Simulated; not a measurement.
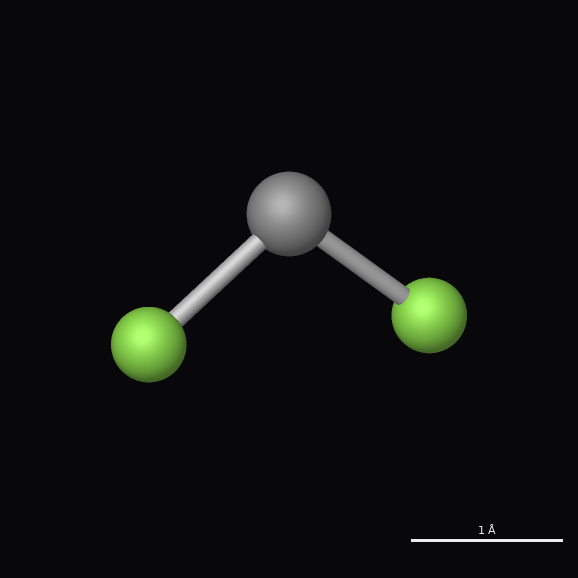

The picture shows a molecular structure as a ball-and-stick model. Every bond is drawn as one stick, whatever its order. Colours: carbon grey, fluorine green.

Computed geometry: PBE0-D4/def2-TZVP optimisation.

What is the molecular formula?

Answer. CF₂, 3 atoms: 1 carbon and 2 fluorine.

How many bonds of each kind are drawn?

Answer. 2 C–F. Sticks follow a distance rule.

What is the point group of this geometry?

Answer. C2v.

Cost: the PBE0-D4/def2-TZVP relaxation behind this (3 atoms in its input) took 0.75 s on 2 threads (processor not recorded). The program was a development build.
